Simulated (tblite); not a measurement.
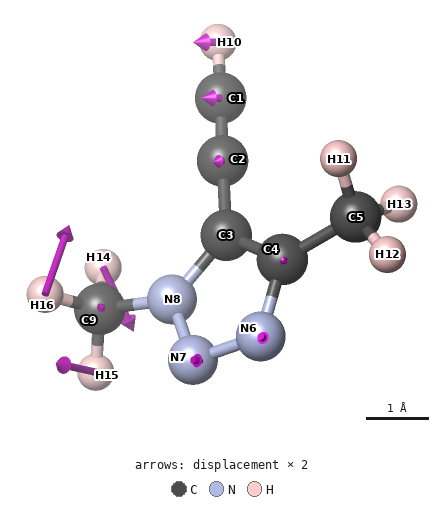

This is a relaxation of C6H7N3. The starting structure is drawn; purple arrows show the displacements, magnified 2 times. The two geometries are superimposed by the best rigid fit.

Style: ball-and-stick. Shown at a tilt.

Theory: GFN2-xTB geometry optimisation, gas phase in tblite. 

### Which element moves most?

Hydrogen: up to 0.71 Å, against 0.18 Å for carbon.

### Describe the change and its energy.

H16 moves most after the best rigid fit: 0.71 Å. By element the largest moves are H 0.71 Å, C 0.18 Å, N 0.12 Å. Some distances before and after: C4–N6 1.383 → 1.344 Å, N6–N7 1.321 → 1.283 Å, C2–C3 1.431 → 1.398 Å, C3–C4 1.363 → 1.395 Å. Among the angles between lasting bonds that change: N7–N8–C9 119.1° → 122.2°, C5–C4–N6 120.3° → 123.3°, N8–C9–H15 109.9° → 107.5°. Groups turn about N8–C9 by about 40°. Over 97 geometry steps the energy falls by 4.21 kcal/mol. Cost: 0.44 s on 1 thread of Arm Neoverse V2, on a shared host.
